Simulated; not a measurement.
# Run report: RbEuS2, single-point calculation (part 1 of 3)

System: RbEuS2 (R-3m, 4 atoms in the cell).
Method: DFT r2SCAN+U, scalar-relativistic, plane waves, PAW, Ueff = 3 eV on Eu atom 2 f.

The structure was built on a prototype by a generator; it need not be a known phase. The run did not end well. It belongs to a series of runs on one base structure; here: random orbitals: pairs, high filling.

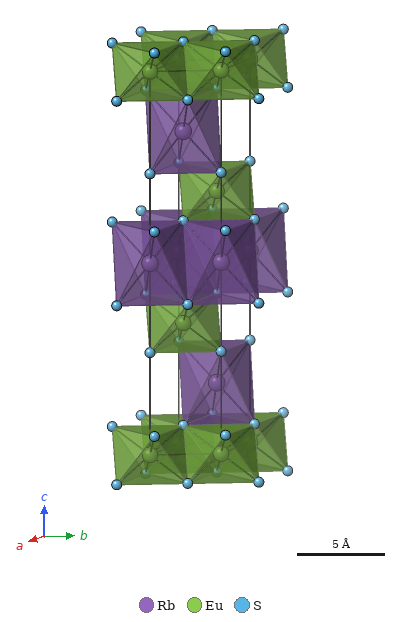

Fig. 1: The input geometry (polyhedral view of the cell 3 times as large as that of the calculation, set on its symmetry axes, seen slightly off an axis; polyhedra are completed across the faces of the cell).

Input:
```yaml
crystal:
  lattice:
    - [2.07582309, 1.19847702, 7.53602995]
    - [-2.07582309, 1.19847702, 7.53602995]
    - [0.0, -2.39695404, 7.53602995]
  atoms:
    - { symbol: Rb, position: [0.5, 0.5, 0.5] }
    - { symbol: Eu, position: [0.0, 0.0, 0.0], spin: 6.0 }
    - { symbol: S, position: [0.2667, 0.2667, 0.2667] }
    - { symbol: S, position: [0.7333, 0.7333, 0.7333] }
basis:
  ecutwfc: 500
  ecutrho_ratio: 4
kpoints:
  mp_grid: { grid: [5, 5, 5] }
hamiltonian:
  xc: r2scan
  hubbard:
    sites:
      - { site: 1, l: f, u_eff: 3.0, starting_ns: [{ spin: up, occupation_matrix: s1up }, { spin: down, occupation_matrix: s1down }] }
    double_counting: amf
    occupation_matrices:
      s1up:
        matrix:
          - [0.97, 0.0, 0.0, 0.0, 0.0, 0.0, 0.0]
          - [0.0, 0.97, 0.0, 0.0, 0.0, 0.0, 0.0]
          - [0.0, 0.0, 0.97, 0.0, 0.0, 0.0, 0.0]
          - [0.0, 0.0, 0.0, 0.25587, 0.0, 0.0, -0.41042]
          - [0.0, 0.0, 0.0, 0.0, 0.97, 0.0, 0.0]
          - [0.0, 0.0, 0.0, 0.0, 0.0, 0.97, 0.0]
          - [0.0, 0.0, 0.0, -0.41042, 0.0, 0.0, 0.73413]
      s1down:
        matrix:
          - [0.02, 0.0, 0.0, 0.0, 0.0, 0.0, 0.0]
          - [0.0, 0.02, 0.0, 0.0, 0.0, 0.0, 0.0]
          - [0.0, 0.0, 0.02, 0.0, 0.0, 0.0, 0.0]
          - [0.0, 0.0, 0.0, 0.02, 0.0, 0.0, 0.0]
          - [0.0, 0.0, 0.0, 0.0, 0.02, 0.0, 0.0]
          - [0.0, 0.0, 0.0, 0.0, 0.0, 0.02, 0.0]
          - [0.0, 0.0, 0.0, 0.0, 0.0, 0.0, 0.02]
    ns_hold: { iters: 12 }
scf:
  occupations: { method: gaussian, width: 0.05 }
  lower_state_search: "off"
  max_iter: 150
output:
  forces: true
  stress: true
  eigenvalues: true
  populations: true
  hubbard: { sites: [{ site: 1, l: f }] }
magnetization:
  spin_polarized: true
```

Hardware: 4 threads of Arm Neoverse V2, 24 GiB of memory available, shared host.

Launch command:
```bash
dft run input.yaml --threads 4 --pin off --max-ram 6144MiB --backend cpu --events-out ev --progress --plain --runs-dir out
```

Log:
```
Warning: crystal.symmetry: narrowed to the stabiliser of the occupation matrices — unitary ops 12 → 4; lowered by the specified shell (site 1, l: f); largest admitted image defect 4.4e-16, smallest excluded 6.2e-1 — at a splitting's scale: the group the occupation matrices' own texture admits
basis.fft_grid_basis auto: the FFT boxes are laid along the combinations [[1, 0, -1], [0, 1, -1], [0, 0, 1]] of the cell's own vectors, 4.152, 4.152 and 7.908 Å long. The dense box has 32×32×60 points. Along the cell's own vectors, as sized, it would have 60×60×60, 3.52 times as many. Of the 12 symmetry operations that the crystal satisfies within crystal.symmetry.tolerance (time reversal apart; of a slab, those that keep its plane) the dense box along the cell's own vectors carries 12, and the one as laid loses 8 of those. basis.fft_grid_basis: typed keeps the cell's own vectors: state it where this run's energies or levels are differenced outside the engine with another run's, or held beside a run that keeps those vectors.
Rb: projections on atomic orbitals take those of the free atom [Ar 3d10] 4s2 4p6 5s1, of charge +0.00 (hamiltonian.pseudopotentials.projection_atoms); the dataset's partial waves leave at most 2.5e-6 of an orbital's norm unspanned inside its sphere
Eu: projections on atomic orbitals take those of the free atom [Kr 4d10] 4f7 5s2 5p6 5d0 6s2, of charge +0.00 (hamiltonian.pseudopotentials.projection_atoms); the dataset's partial waves leave at most 1.0e-3 of an orbital's norm unspanned inside its sphere
S: projections on atomic orbitals take those of the free atom [Ne] 3s2 3p4, of charge +0.00 (hamiltonian.pseudopotentials.projection_atoms); the dataset's partial waves leave at most 1.6e-7 of an orbital's norm unspanned inside its sphere
Engine: dft, aarch64-unknown-linux-gnu
Pseudopotentials: kind: paw
Pseudopotential: Rb, paw, valence charge 9, recommended cutoff 500 eV (meta_gga), Rb.paw
Pseudopotential: Eu, paw, valence charge 17, recommended cutoff 500 eV (meta_gga), Eu.paw
Pseudopotential: S, paw, valence charge 6, recommended cutoff 500 eV (meta_gga), S.paw
Functional definition: r2SCAN
  parameter k0 = 0.174
  parameter k1 = 0.065
  parameter a1 = 4.9479
  exchange = r2scan_x(k0 = k0, k1 = k1, a1 = a1)
  correlation = r2scan_c
Crystal: 4 atoms, lattice volume = 112.490 Å³
Basis set: ecut = 500 eV, 2835 PW (Γ), FFT grids on a1−a3, a2−a3, a3, exchange–correlation on 128×128×240 points (64 copies of the dense FFT grid, shifted against one another)
Bands: 27, of which v1, the nominal top of the filled ones, is band 19 counted from 1 (18 counted from 0)
Symmetry: 4 space group operations
k-points: 39 of 125
Non-local potential: Rb, projectors of the file, l = 0: 3, l = 1: 2, l = 2: 2
Non-local potential: Eu, projectors of the file, l = 0: 3, l = 1: 2, l = 2: 2, l = 3: 3
Non-local potential: S, projectors of the file, l = 0: 2, l = 1: 2, l = 2: 2
PAW form: soft (Blöchl's): semilocal exchange-correlation on the pseudo side does not see the compensation charge
PAW frozen core: Rb, regenerated for the run's functional (the file was generated under x = pbe(κ = 0.804, μ = 0.2195149727645171), c = pbe(β = 0.06672455060314922))
PAW frozen core: Eu, regenerated for the run's functional (the file was generated under x = pbe(κ = 0.804, μ = 0.2195149727645171), c = pbe(β = 0.06672455060314922))
PAW frozen core: S, regenerated for the run's functional (the file was generated under x = pbe(κ = 0.804, μ = 0.2195149727645171), c = pbe(β = 0.06672455060314922))
PAW one-centre angular grid: Rb, 302 points (default); XC on 160 Gauss nodes
PAW one-centre angular grid: Eu, 2702 points (default); XC on 160 Gauss nodes
PAW one-centre angular grid: S, 302 points (default); XC on 160 Gauss nodes
Initial density: superposition of atomic densities (chi_scale 0.1, normalization cell, long waves kept (reshape's long-wave potential 0.18 eV rms))
Starting moments: Σ|m| = 6 μB on 1 of 4 sites
Initial wavefunctions: pseudopotential atomic-orbital guess
Functional: x = r2scan, c = r2scan; τ floored in thin density (d = 2e-4 eV/Å³)
```

Timing: the run behind this (4 atoms in its input) was stopped at its time limit after 1.7 min of wall time on 4 threads of Arm Neoverse V2. The machine was shared with other jobs. The program was a development build.
